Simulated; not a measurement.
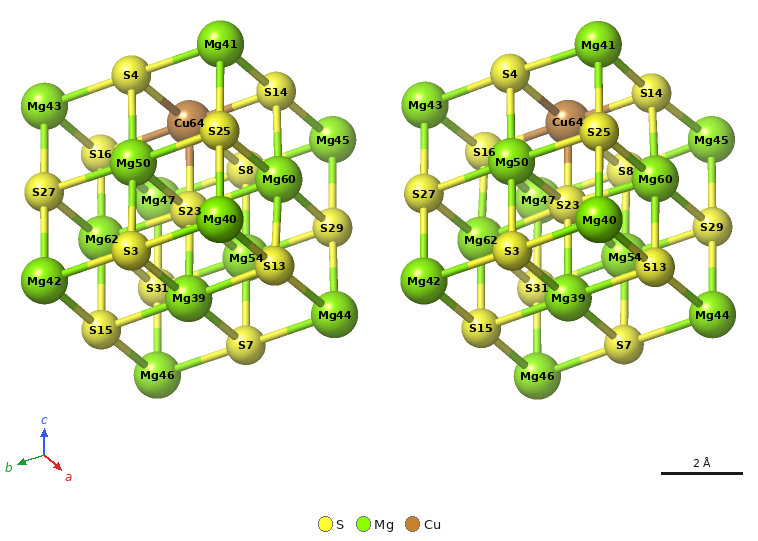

Two geometries of a defect cell of composition S$_{32}$Mg$_{31}$Cu, drawn at one scale. One is the start of a relaxation, the other its converged end. A ball-and-stick model of the atoms within 5.0 Å of the atom that moves most (axes of the cell of the calculation (origin shifted)), seen from a free direction.

All numbers below come from DFT, PBEsol, PAW, plane waves. Set-up: plane-wave cutoff 420 eV; k-point mesh 1 × 1 × 1; mesh shifted by (0.25, 0.25, 0.25); collinear spin; atoms relaxed in a fixed cell; force threshold 0.03 eV/Å; at most 80 steps.

Question: Which one is relaxed?

Answer: The right one is the relaxed one. Over 7 geometry steps the energy falls by 0.403 eV per cell of the calculation. Largest force component: 0.55 eV/Å at the start, 0.02 eV/Å at the end. S23 moves most: 0.17 Å roughly along +c. By element the largest moves are S 0.17 Å, Mg 0.07 Å, Cu 0.02 Å. The lattice vectors keep their values. Some distances before and after: S16–Cu64 2.644 → 2.462 Å, S23–Cu64 2.585 → 2.433 Å, S23–Mg39 2.607 → 2.749 Å, S14–Cu64 2.543 → 2.462 Å. Among the angles between lasting bonds that change: Mg50–S23–Mg54 179.7° → 174.5°, Mg60–S23–Mg62 178.0° → 173.7°, Mg50–S23–Cu64 89.1° → 92.7°. Cost: 14 s on 1 × NVIDIA GB300 Max-Q with 8 threads of Arm Neoverse-V2, peak memory 2 GiB.
